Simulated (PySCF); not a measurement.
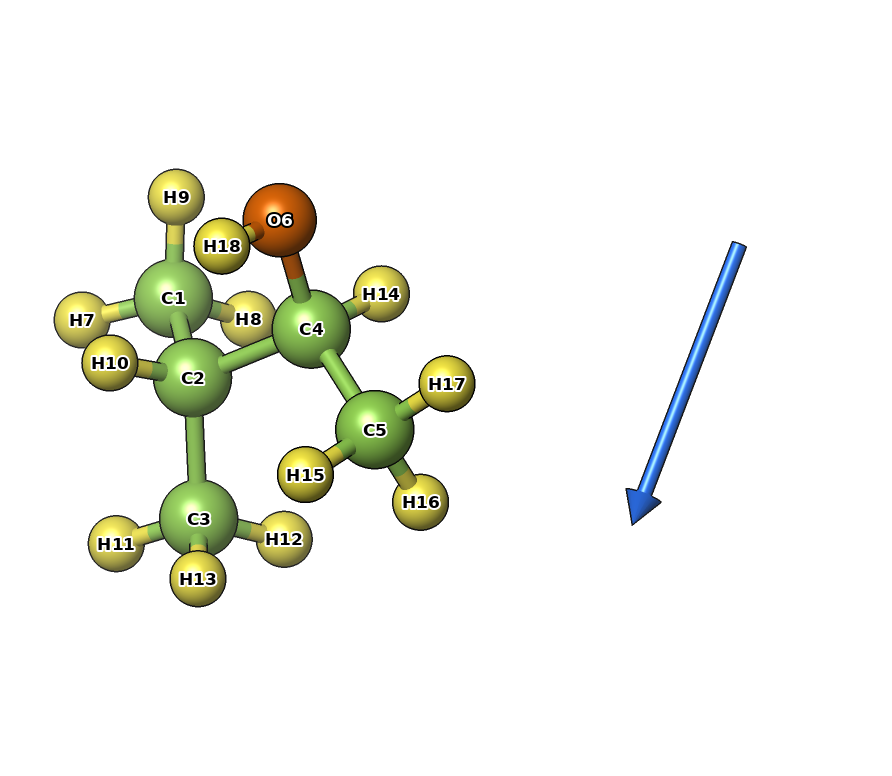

The arrow beside the molecule shows the direction of the dipole moment, from the negative to the positive end (its length means nothing). Geometry: an image of a reaction path computed with GFN2-xTB, not a minimum. Level of theory: PBE0/pcSseg-1, gas phase (PySCF 2.14.0).

Q: How large is the dipole moment?

A: 1.63 D; it points from the side of H9 to the side of H13 (the outermost atoms at the two ends).

The PBE0/pcSseg-1 NMR shielding run behind this (18 atoms in its input) took 55 s of wall time on one thread (processor not recorded).
